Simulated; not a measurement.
# 1 ML Cr on Pd(111), hcp site, 3 substrate layers: which magnetic order is lowest

Wanted: the moments of 1 ML Cr on Pd(111), hcp site, 3 substrate layers and the energy of each order that was tried.

Program: an electronic-structure code. Level of theory: LDA; plane-wave spin-polarised DFT, collinear, PAW, self-consistent single point; PAW set soft_1. Results are calculated unless marked as measured.

In doubt: couplings from runs with rigid moments are approximate, which bears on exchange couplings and what follows from them.

## (1) Starting point

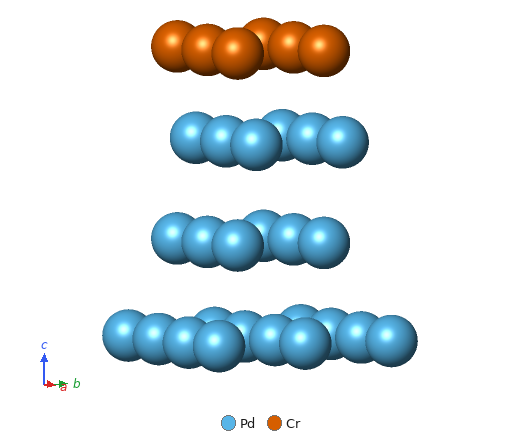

The starting structure, seen from the side, with the c axis up (palladium blue, chromium orange). 3×2×1 cells are drawn. Some periodic images of atoms are drawn too.

The cell holds 4 atoms: 3 Pd and 1 Cr. Its edges and angles: a = 2.753 Å, b = 2.753 Å, c = 20.624 Å, α = 90.0°, β = 90.0°, γ = 120.0°. pseudomorphic film on a typed substrate lattice, hard-sphere layer spacings, unrelaxed, 14 A of vacuum. Vacuum lies along c.

## (2) Start 1: ferro +

A self-consistent run from these starting moments shows which magnetic state they lead to.

All moments start parallel, the simplest order.

Input file input.yaml:

```yaml
crystal:
  lattice:
    - [2.752767, 0.0, 0.0]
    - [-1.376383, 2.383966, 0.0]
    - [0.0, 0.0, 20.623738]
  atoms:
    - { symbol: Pd, position: [0.0, 0.0, 0.339415] }
    - { symbol: Pd, position: [0.666667, 0.333333, 0.448397] }
    - { symbol: Pd, position: [0.333333, 0.666667, 0.55738] }
    - { symbol: Cr, position: [0.666667, 0.333333, 0.660585], spin: 2.5 }
magnetization:
  spin_polarized: true
kpoints:
  mp_grid: { grid: [14, 14, 1] }
hamiltonian:
  xc: lda
  pseudopotentials: { kind: paw, paw: { folder: soft_1 }, xc_functional: pbe }
scf:
  occupations: { method: fermi_dirac, width: 0.15 }
checkpoint:
  write: ground.run
  compress: false
  write_wavefunctions: false
  write_every: 100000
```

Started as:

```sh
$ dft run input.yaml --threads 4 --pin off --max-ram 8192MiB --backend cpu --events-out ev --progress --plain --runs-dir out
```

Numbers of over 12 decimals in the logs are rounded to 6 here.

What it wrote:

```text
Warning: the atoms were moved onto the symmetric positions of the space group found under crystal.symmetry.tolerance 1.0e-5 (fractional; no operation is sought that the atoms, as they stand in a round, miss by more than twice it, and no atom is moved by as much as it), and the run uses the moved positions. Before a round's move an operation carried an atom to 3.44e-6 Å from where it should land, the largest such dist [...]
band count auto-derived: 44 (N_el = 68.0; filled up to band 34; 43 by the electrons, moments and atoms)
Engine: dft, x86_64-unknown-linux-gnu
Pseudopotentials: kind: paw
Pseudopotential: Pd, paw, valence charge 18, recommended cutoff 420 eV (normal), soft_1/Pd.paw
Pseudopotential: Cr, paw, valence charge 14, recommended cutoff 420 eV (normal), soft_1/Cr.paw
Functional definition: SPW92
  exchange = slater_x
  correlation = pw_c
Crystal: 4 atoms, lattice volume = 135.343 Å³
Basis set: ecut = 420 eV, 2643 PW (Γ)
Bands: 44, of which v1, the nominal top of the filled ones, is band 34 counted from 1 (33 counted from 0)
Symmetry: 6 space group operations
Space group: P3m1 (ITA 156), of the structure as read, at distance tolerance 5.1e-5 Å
Magnetic group: BNS 156.49 (UNI 1279), of the structure as read, at distance tolerance 5.1e-5 Å
k-points: 24 of 196 (time reversal used)
Non-local potential: Pd, projectors of the file, l = 0: 2, l = 1: 2, l = 2: 2, l = 3: 1
Non-local potential: Cr, projectors of the file, l = 0: 3, l = 1: 2, l = 2: 3, l = 3: 1
PAW form: soft (Blöchl's): semilocal exchange-correlation on the pseudo side does not see the compensation charge
PAW frozen core: Pd, regenerated for the run's functional, and the local potential with it (the file was generated under x = pbe(κ = 0.804, μ = 0.219515), c = pbe(β = 0.066725))
PAW frozen core: Cr, regenerated for the run's functional, and the local potential with it (the file was generated under x = pbe(κ = 0.804, μ = 0.219515), c = pbe(β = 0.066725))
PAW one-centre angular grid: Pd, 590 points (default); XC on 64 Gauss nodes
PAW one-centre angular grid: Cr, 590 points (default); XC on 64 Gauss nodes
Initial density: superposition of atomic densities (neutral atoms: chi_scale 0, normalization atom)
Starting moments: Σ|m| = 2.5 μB on 1 of 4 sites
Initial wavefunctions: pseudopotential atomic-orbital guess
Functional: x = slater, c = lda
SCF iter   1: F=—  HF=-23862.682698 eV  |F-HF|=—  |Δ(HF+E_count)|=         —  Δρ=8.54e-2 (↑8.54e-2 ↓8.41e-2)  dr2=1.11e2  dr2_m=2.28e0  M=0.590 μB ∫|m|=0.659 μB  β_m=0.30  ethr=3.10e-3  ⟨swp⟩=8.5  Hψ=9064  notcnv=0
Mixer restart at iter 1: flushing history
preconditioner: auto → LDOS  [metal: Δε(μ)=0.008 eV  Ē_g=6.116 eV  σ=0.150 eV  W_gap=0.01  n_scr=14 (ndim 8)  ℏωp=19.2 eV  f_vac=0.517  D(μ)=6.99/eV (n_scr^D=86)]
spin=Collinear: LDOS preconditioning applied to the charge; magnetization (m = ρ↑ − ρ↓) channel mixes plain (no charge-response kernel on spin).
SCF iter   2: F=—  HF=-23855.734229 eV  |F-HF|=—  |Δ(HF+E_count)|=    6.95e0  Δρ=4.35e-2 (↑3.35e-2 ↓4.35e-2)  dr2=2.93e1  dr2_m=6.43e-1  M=0.818 μB ∫|m|=0.938 μB  β_m=0.39  ethr=3.10e-3  ⟨swp⟩=2.4  Hψ=4729  notcnv=0  defer=16
SCF iter   3: F=—  HF=-23854.381485 eV  |F-HF|=—  |Δ(HF+E_count)|=    1.35e0  Δρ=1.13e-2 (↑7.97e-3 ↓1.13e-2)  dr2=7.12e-1  dr2_m=4.15e-2  M=1.027 μB ∫|m|=1.131 μB  β_m=0.44  ethr=3.10e-3  ⟨swp⟩=2.5  Hψ=3778  notcnv=0  defer=21
SCF iter   4: F=—  HF=-23854.360598 eV  |F-HF|=—  |Δ(HF+E_count)|=   2.09e-2  Δρ=9.22e-3 (↑9.22e-3 ↓8.30e-3)  dr2=2.72e-1  dr2_m=8.12e-2  M=0.816 μB ∫|m|=0.908 μB  β_m=0.72  ethr=1.05e-3  ⟨swp⟩=2.1  Hψ=2530  notcnv=0  defer=28
SCF iter   5: F=—  HF=-23854.343201 eV  |F-HF|=—  |Δ(HF+E_count)|=   1.74e-2  Δρ=2.04e-3 (↑1.46e-3 ↓2.04e-3)  dr2=5.46e-2  dr2_m=1.53e-3  M=0.707 μB ∫|m|=0.784 μB  β_m=0.73  ethr=4.00e-4  ⟨swp⟩=2.0  Hψ=2740  notcnv=0  defer=29
SCF iter   6: F=—  HF=-23854.341937 eV  |F-HF|=—  |Δ(HF+E_count)|=   1.26e-3  Δρ=2.56e-3 (↑2.56e-3 ↓1.77e-3)  dr2=7.39e-3  dr2_m=5.20e-3  M=0.540 μB ∫|m|=0.603 μB  β_m=0.73  ethr=8.03e-5  ⟨swp⟩=2.0  Hψ=3305  notcnv=0  defer=31
SCF iter   7: F=—  HF=-23854.341661 eV  |F-HF|=—  |Δ(HF+E_count)|=   2.77e-4  Δρ=2.13e-3 (↑2.13e-3 ↓2.02e-3)  dr2=3.46e-3  dr2_m=5.11e-3  M=0.486 μB ∫|m|=0.540 μB  β_m=0.70  ethr=1.09e-5  ⟨swp⟩=2.1  Hψ=3165  notcnv=0  defer=31
SCF iter   8: F=—  HF=-23854.341685 eV  |F-HF|=—  |Δ(HF+E_count)|=   2.45e-5  Δρ=1.66e-3 (↑1.59e-3 ↓1.66e-3)  dr2=4.98e-3  dr2_m=3.11e-3  M=0.388 μB ∫|m|=0.430 μB  β_m=0.75  ethr=5.10e-6  ⟨swp⟩=2.6  Hψ=3589  notcnv=0  defer=31
SCF iter   9: F=—  HF=-23854.341968 eV  |F-HF|=—  |Δ(HF+E_count)|=   2.82e-4  Δρ=1.52e-3 (↑1.52e-3 ↓9.31e-4)  dr2=1.07e-3  dr2_m=1.79e-3  M=0.248 μB ∫|m|=0.273 μB  β_m=0.92  ethr=5.10e-6  ⟨swp⟩=2.0  Hψ=3011  notcnv=0  defer=32
[...]
SCF iter  18: F=—  HF=-23854.341888 eV  |F-HF|=—  |Δ(HF+E_count)|=   1.29e-8  Δρ=5.57e-6 (↑5.57e-6 ↓4.35e-6)  dr2=1.86e-8  dr2_m=2.90e-8  M=-0.001 μB ∫|m|=0.002 μB  β_m=0.56  ethr=1.17e-10  ⟨swp⟩=3.0  Hψ=3907  notcnv=0  defer=32
SCF iter  19: F=—  HF=-23854.341888 eV  |F-HF|=—  |Δ(HF+E_count)|=   5.34e-9  Δρ=2.07e-6 (↑1.72e-6 ↓2.07e-6)  dr2=1.74e-9  dr2_m=4.20e-9  M=-0.000 μB ∫|m|=0.001 μB  β_m=0.75  ethr=2.74e-11  ⟨swp⟩=2.7  Hψ=3645  notcnv=0  defer=32
SCF iter  20: F=—  HF=-23854.341888 eV  |F-HF|=—  |Δ(HF+E_count)|=   1.50e-9  Δρ=1.54e-6 (↑1.48e-6 ↓1.54e-6)  dr2=1.15e-9  dr2_m=2.71e-9  M=0.000 μB ∫|m|=0.000 μB  β_m=0.73  ethr=2.56e-12  ⟨swp⟩=3.6  Hψ=4801  notcnv=0  defer=32
SCF iter  21: F=—  HF=-23854.341888 eV  |F-HF|=—  |Δ(HF+E_count)|=  5.06e-10  Δρ=8.06e-7 (↑8.06e-7 ↓5.82e-7)  dr2=3.17e-10  dr2_m=5.45e-10  M=0.000 μB ∫|m|=0.000 μB  β_m=0.87  ethr=1.69e-12  ⟨swp⟩=2.6  Hψ=3735  notcnv=0  defer=32
SCF iter  22: F=-23854.341888 eV  HF=-23854.341888 eV  |F-HF|=5.82e-10  |Δ(HF+E_count)|=  1.42e-10  Δρ=3.67e-7 (↑2.20e-7 ↓3.67e-7)  dr2=5.80e-10  dr2_m=3.11e-11  M=-0.000 μB ∫|m|=0.000 μB  ethr=1.00e-12  ⟨swp⟩=1.0  Hψ=6470  notcnv=0
SCF 1 converged in 22 iterations: F = -23854.341888 eV  dr2 = 5.80e-10
  greatest PAW one-centre occupation: 1.001 electrons in one spin orbital (limit 2), on the Cr atom at site 3 (counted from 0), in its partial waves of l = 0
Initial density: read from a saved state, or passed on in memory by an earlier SCF of this step, an earlier step, the calling program or the single point that the run made first
Starting moments: Σ|m| = 2.5 μB on 1 of 4 sites; this step starts from the density that it was given
Initial wavefunctions: those read from a saved state, or passed on in memory by an earlier step or the calling program
iter 1 solved again at ethr=1.00e-12 eV; its pass at ethr=1.47e-6 eV (dr2=5.74e-10 eV) is discarded
SCF iter   1: F=—  HF=-23854.341888 eV  |F-HF|=—  |Δ(HF+E_count)|=         —  Δρ=3.66e-7 (↑2.17e-7 ↓3.66e-7)  dr2=5.74e-10  dr2_m=3.14e-11  M=-0.000 μB ∫|m|=0.000 μB  ethr=1.00e-12  ⟨swp⟩=1.0  Hψ=9928  notcnv=0
preconditioner: auto → LDOS  [metal: Δε(μ)=0.070 eV  Ē_g=6.659 eV  σ=0.150 eV  W_gap=0.12  n_scr=14 (ndim 8)  ℏωp=19.2 eV  f_vac=0.514  D(μ)=6.73/eV (n_scr^D=72)]
spin=Collinear: LDOS preconditioning applied to the charge; magnetization (m = ρ↑ − ρ↓) channel mixes plain (no charge-response kernel on spin).
SCF iter   2: F=—  HF=-23867.594094 eV  |F-HF|=—  |Δ(HF+E_count)|=    1.33e1  Δρ=1.62e-1 (↑8.87e-2 ↓1.62e-1)  dr2=1.20e3  dr2_m=3.38e0  M=1.330 μB ∫|m|=1.531 μB  ethr=1.47e-6  ⟨swp⟩=1.1  Hψ=13950  notcnv=0
SCF iter   3: F=—  HF=-23855.072495 eV  |F-HF|=—  |Δ(HF+E_count)|=    1.25e1  Δρ=3.53e-2 (↑3.53e-2 ↓2.62e-2)  dr2=1.93e1  dr2_m=6.53e-1  M=2.584 μB ∫|m|=2.887 μB  ethr=4.30e-6  ⟨swp⟩=1.0  Hψ=11770  notcnv=0
SCF iter   4: F=—  HF=-23854.336322 eV  |F-HF|=—  |Δ(HF+E_count)|=   7.36e-1  Δρ=4.44e-3 (↑4.44e-3 ↓2.83e-3)  dr2=7.01e-1  dr2_m=1.86e-3  M=2.473 μB ∫|m|=2.631 μB  ethr=4.73e-6  ⟨swp⟩=1.0  Hψ=7039  notcnv=0
an SCF towards Hund's moment on open shells that bore less, with the run's symmetry operations kept, reached no lower state that the run goes on to. This is no proof of a minimum
WARN: the starting moments were not kept: the SCF closed with an absolute magnetisation of 5.0e-5 μB, where they sum to 2.5 μB in size (1 site). That is at most 0.1 of that sum. Measured as dr2_m measures the in/out step, that magnetisation stands 1.1e-9 eV from none, at or under the dr2_threshold of 1.0e-7 eV: it is no larger than a step whose dr2_m would equal this threshold. The system may hold no moment; this SCF [...]
SCF converged after 22 iterations
Magnetization: -0.0000 μB (34.0000 up, 34.0000 down)
Absolute magnetization: 0.0001 μB (∫|ρ↑−ρ↓|, with the PAW one-centre terms)
Spin contamination: 0.0000 ħ² per cell (⟨S²⟩ above its minimum at these occupations)
Per-site moments (μB) at R_I (Å): [(7.20321244249947e-6, 1.135513), (5.57695669010201e-6, 1.135513), (2.6650151234375846e-7, 1.095753), (-3.172681457178589e-5, 1.095753)]
Free energy (F): -23854.341888 eV
Harris-Foulkes:  -23854.341888 eV  (|F-HF|=5.82e-10)
Internal energy: -23853.839012 eV  (E = F + TS)
E sigma→0 (E₀):  -23854.090450 eV
Entropy (-TS):   -0.502876 eV (-125.719 meV/atom)
Fermi energy:    4.898102 eV
--- Per-component energies (eV) ---
  E_band       = -1555.656293
  E_kinetic    = 1641.261683
  E_local      = -83374.209728  (includes V_loc(G=0)·N_el)
  E_nonlocal   = 1176.934825
  E_hartree    = 40611.936187
  E_xc         = -524.171026
  E_vxc        = -666.532861  (∫ρ·V_xc dr)
  E_paw        = -12213.286958  (= ΣΔE_a)
  E_vpaw       = -1556.985537  (= ΣTr[D̂ρ^β])
  E_aug_tail   = 0.001454  (compensation charges beyond the density's cutoff)
  E_ewald      = 28825.287223
  E_core_change = 2.407328  (= ΣΔE_core)
  E_smearing   = -0.502876  (= −TS)
  E_closure    = -0.000000  (closes the sum)
  Σ components = -23854.341888   (vs F -23854.341888, Δ=0.00e0)
```

The job ended after 24 s (4 threads of Intel Xeon Platinum 8375C at 2.90GHz (Ice Lake), shared host; peak memory 0.96 GiB).

The site moment vanishes on all atoms.

The run ends non-magnetic by the rule used here (no moment over 0.15 μB; the largest is 0.000).

## (3) Run 2 (antiferro q=(0,1/2,0) +−)

Wavevectors q are in fractions of the reciprocal vectors of the first cell as typed.

Opposed moments come next; the k mesh has the same density, so that energies compare.

The cell is doubled to 8 atoms to hold this order.

input.yaml, the sections that differ from step 2:

```yaml
crystal:
  lattice:
    - [2.752767, 0.0, 0.0]
    - [-2.752766, 4.767932, 0.0]
    - [0.0, 0.0, 20.623738]
  atoms:
    - { symbol: Pd, position: [0.0, 0.0, 0.339415] }
    - { symbol: Pd, position: [0.0, 0.5, 0.339415] }
    - { symbol: Pd, position: [0.666667, 0.1666665, 0.448397] }
    - { symbol: Pd, position: [0.666667, 0.6666665, 0.448397] }
    - { symbol: Pd, position: [0.333333, 0.3333335, 0.55738] }
    - { symbol: Pd, position: [0.333333, 0.8333335, 0.55738] }
    - { symbol: Cr, position: [0.666667, 0.1666665, 0.660585], spin: 2.5 }
    - { symbol: Cr, position: [0.666667, 0.6666665, 0.660585], spin: -2.5 }
kpoints:
  mp_grid: { grid: [14, 7, 1] }
# magnetization, hamiltonian, scf, checkpoint: as in step 2
```

What it wrote:

```text
[...]
Crystal: 8 atoms, lattice volume = 270.687 Å³
Basis set: ecut = 420 eV, 5279 PW (Γ)
Bands: 87, of which v1, the nominal top of the filled ones, is band 68 counted from 1 (67 counted from 0)
Symmetry: 2 space group operations
[...]
k-points: 32 of 98 (time reversal used)
[...]
Starting moments: Σ|m| = 5 μB on 2 of 8 sites
Starting magnetic order: antiferromagnet; a translation exchanges its spin sublattices: spin-degenerate at every k-point
[...]
SCF iter   1: F=—  HF=-47725.202720 eV  |F-HF|=—  |Δ(HF+E_count)|=         —  Δρ=8.01e-2 (↑8.01e-2 ↓8.01e-2)  dr2=2.21e2  dr2_m=2.72e0  M=0.000 μB ∫|m|=2.097 μB  β_m=0.30  ethr=3.10e-3  ⟨swp⟩=7.1  Hψ=11217  notcnv=0  defer=26
[...]
SCF iter  15: F=-47709.353384 eV  HF=-47709.353384 eV  |F-HF|=2.76e-10  |Δ(HF+E_count)|=   2.67e-7  Δρ=9.30e-8 (↑9.30e-8 ↓9.25e-8)  dr2=1.03e-10  dr2_m=9.60e-12  M=0.000 μB ∫|m|=6.600 μB  ethr=3.24e-12  ⟨swp⟩=1.0  Hψ=5938  notcnv=0
SCF 1 converged in 15 iterations: F = -47709.353384 eV  dr2 = 1.03e-10
[...]
the translation (0, 0.5, 0) carries every atom to within crystal.symmetry.tolerance of an atom of its element with the starting moment reversed, but both spin channels are solved: the run starts from a saved state that isn't shown to keep it, or this solve from the single point that its walk made first
[...]
SCF iter   4: F=—  HF=-47709.353426 eV  |F-HF|=—  |Δ(HF+E_count)|=   2.86e-2  Δρ=2.24e-4 (↑1.62e-4 ↓2.24e-4)  dr2=2.61e-3  dr2_m=1.12e-5  M=0.002 μB ∫|m|=6.595 μB  ethr=7.35e-7  ⟨swp⟩=1.1  Hψ=15147  notcnv=0
an SCF towards the filling of the open d shells in which the orbitals that avoid the neighbouring atoms hold both spins ahead of the others, with the run's symmetry operations kept and the antiferromagnet's anti-translation given up, reached no lower state that the run goes on to. This is no proof of a minimum
SCF converged after 15 iterations
an eigenvalue changed by more than its tolerance at an iteration that met the thresholds in force, so the SCF went on 1 time: the last check found none over its tolerance
Magnetization: 0.0000 μB (68.0000 up, 68.0000 down)
Absolute magnetization: 6.6217 μB (∫|ρ↑−ρ↓|, with the PAW one-centre terms)
[...]
Per-site moments (μB) at R_I (Å): [(0.00124197, 1.135513), (-0.00124197, 1.135513), (0.012461, 1.135513), (-0.012461, 1.135513), (0.012012, 1.095753), (-0.012012, 1.095753), (2.900763, 1.095753), (-2.900763, 1.095753)]
Free energy (F): -47709.353384 eV
[...]
Internal energy: -47708.501747 eV  (E = F + TS)
E sigma→0 (E₀):  -47708.927565 eV
Entropy (-TS):   -0.851637 eV (-106.455 meV/atom)
Fermi energy:    4.979317 eV
[...]
```

Run time: 2 min. Hardware: 4 threads; peak memory 3.5 GiB.

Site moment by atom:

| atom | site moment (μB) |
| --- | --- |
| Pd1 | 0.00 |
| Pd2 | 0.00 |
| Pd3 | 0.01 |
| Pd4 | -0.01 |
| Pd5 | 0.01 |
| Pd6 | -0.01 |
| Cr7 | 2.90 |
| Cr8 | -2.90 |

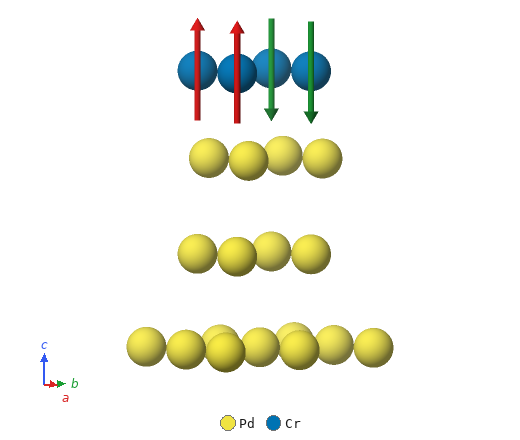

Site moment as arrows, the longest 2.90 μB. Up and down stand for the sign. Arrows give size and sign along the axis of quantisation, drawn up and down the page. The two directions have two colours. 2×1×1 cells are drawn. Some periodic images of atoms are drawn too.

The run ends antiferromagnetic, with moments up to 2.90 μB, 83.7 meV an atom below the first run in free energy.

## (4) The states side by side

Lowest of the starts tried; no proof of the ground state; «order kept» is no where a typed moment turned over or fell under 0.15 μB. Ranking, by row:

| typed order | final state | order kept | energy over the lowest (meV an atom) | energy (meV a magnetic atom) | largest moment (μB) | net moment (μB a cell) | atoms |
| --- | --- | --- | --- | --- | --- | --- | --- |
| antiferro q=(0,1/2,0) +- | antiferromagnetic | yes | 0 | 0 | 2.901 | 0 | 8 |
| ferro + | non-magnetic | no | 83.7 | 334.8 | 0 | 0 | 4 |

## (5) What came out

| Property | Result |
| --- | --- |
| lowest state found | antiferromagnetic (typed antiferro q=(0,1/2,0) +−) |
| largest site moment in that state | 2.90 μB |
| net moment a cell in that state | 0 μB |
| next state | non-magnetic, 335 meV a magnetic atom higher |

**Reading.** Of the runs that finished, the antiferromagnetic state from the start «antiferro q=(0,1/2,0) +−» lies lowest, with moments up to 2.90 μB, 335 meV a magnetic atom below the next, a non-magnetic state. That difference is the free energy gained by forming the moments at this smearing; at zero width it is larger. 1 of 2 starts lost or turned typed moments, so their energies belong to the state reached, not the one typed. A coupling run on the lowest state with moments reads a negative rotation (-46 meV a cell at q = (0.27, -0.27, 0.00) of its cell, a point of a coarse mesh), so another order, collinear or not, may lie lower; for orders in the ranking the self-consistent energies outweigh this reading.

What this leaves open: Only free energies at a smearing of 0.15 eV are compared; with states at the Fermi level the differences shift at zero width. Only the starts of this study were tried, which is no proof of the ground state: further patterns and wavevectors are not in the ranking.

[Logs and program files are shortened in this print: banners, set-up blocks, solver, clock and traceback lines can be left out without a mark of their own.]

[Logs are printed without paths, hosts, clocks, repeated set-up lines and the standing remarks that a program may print on its own settings, such as how far it seeks lower states.]

[Hosts, paths, dates, database ids (printed as entryN), source tags and the programs' standing remarks are cut or masked in the printed files.]

[Where a cell is said to come from a database of computed structures, the database is the Materials Project.]
